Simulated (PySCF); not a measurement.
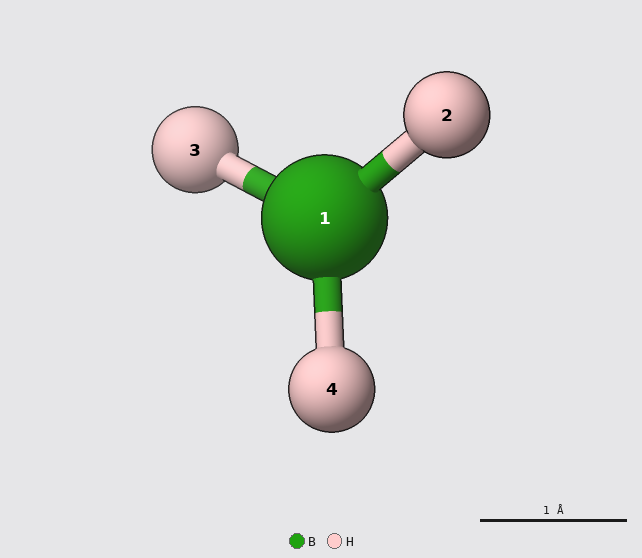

Atoms carry their numbers in the input. The geometry was computed by an optimisation with PBE0-D4/def2-TZVP. No frequency run is at hand to confirm it as a minimum.

List the bonds and their lengths.

```csv
bond,length (Å)
B1–H2,1.193
B1–H3,1.193
B1–H4,1.193
```

Timing: the PBE0-D4/def2-TZVP relaxation behind this (4 atoms in its input) took 5.9 s (wall time) on 4 threads of Intel Xeon 6975P-C. The host was shared, so the time is rough.
